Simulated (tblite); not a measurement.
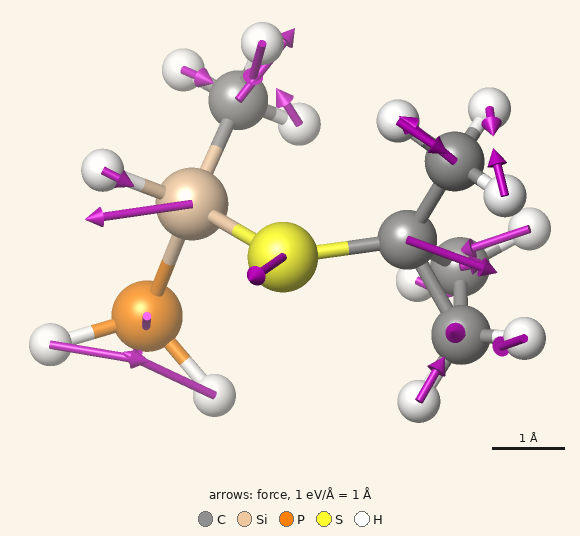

Starting geometry of C₅H₁₃PSSi with the computed forces as purple arrows. Style: ball-and-stick. Shown at a tilt.

Computed with GFN2-xTB geometry optimisation, gas phase (tblite 0.8.0). 

Is this structure relaxed? If not, where do the atoms go?

Answer. It isn't relaxed: the largest force vector, on the P atom, is 1.63 eV/Å. The final displacements have little in common with the starting forces (cosine between the two patterns 0.26). An H atom moves most after the best rigid fit: 1.41 Å. Largest moves by element: H 1.41 Å, P 0.77 Å, C 0.43 Å, S 0.33 Å, Si 0.23 Å. Near-neighbour distances that change, for instance: H–P 1.457 → 1.385 Å, S–Si 2.109 → 2.163 Å, C–Si 1.853 → 1.902 Å, C–S 1.769 → 1.818 Å. Bond angles that change, for instance: H–P–H 112.3° → 92.7°, Si–P–H 108.4° → 94.1°, Si–P–H 108.3° → 95.1°. Among other motions, torsion angles change about C–C by about 60°. The energy falls by 1.230 eV in 190 geometry steps.

Run time: the GFN2-xTB geometry optimisation behind this (21 atoms in its input) took 3.5 s on one thread of Arm Neoverse N1, with a peak memory of 0.18 GiB. The host was shared with other jobs.
